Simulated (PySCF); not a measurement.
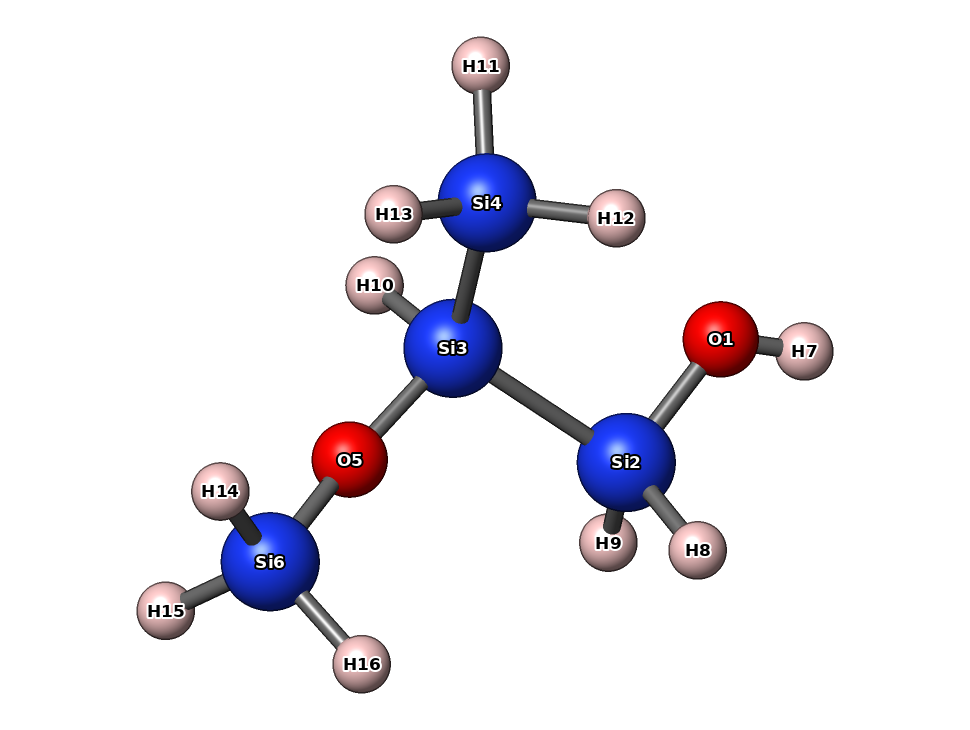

The thickness of each stick grows with its Mayer bond order. The computed structure is the end point of a GFN2-xTB optimisation. No frequency run is at hand to confirm it as a minimum. Computed with PBE0/pcSseg-1 (PySCF 2.14.0).

List the Mayer bond orders of O1–Si2, Si2–Si3, Si3–Si4, Si3–O5, O5–Si6 (bonds between heavy atoms, one of each equivalent set).

| bond | Mayer order | length (Å) |
| --- | --- | --- |
| O1–Si2 | 0.99 | 1.635 |
| Si2–Si3 | 0.90 | 2.297 |
| Si3–Si4 | 0.88 | 2.323 |
| Si3–O5 | 0.84 | 1.641 |
| O5–Si6 | 0.95 | 1.609 |

The geometry is semi-empirical. Around Si such bond lengths and angles can be off by a tenth of an ångström or more and by several degrees, and values that hang on the shape move with them.

Time and hardware: the PBE0/pcSseg-1 NMR shielding run behind this (16 atoms in its input) took 20 s on one thread of Arm Neoverse V2, with a peak memory of 0.77 GiB. The host was shared, so the time is rough.
